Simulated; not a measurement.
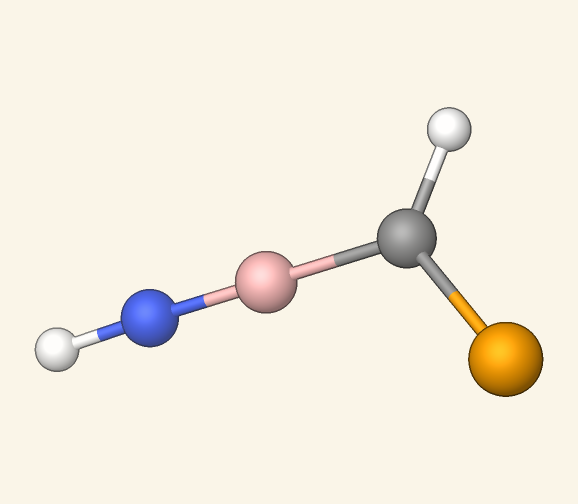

The picture comes from a calculation with the program.

A ball-and-stick model of a molecule. Every bond is drawn as one stick, whatever its order. Colours: nitrogen blue, boron pink, carbon grey, selenium orange, hydrogen white.

Describe the molecule.

It has 6 atoms: 1 carbon, 2 hydrogen, 1 boron, 1 nitrogen and 1 selenium (CH₂BNSe). The point group is Cs. All atoms lie on one plane. Coordination: 1 N linear; 1 B linear; 1 C trigonal planar.

Time and hardware: the run behind this (6 atoms in its input) needed 18 s of wall time on 2 threads of Arm Neoverse V2. The host was shared with other jobs. The program was a development build.
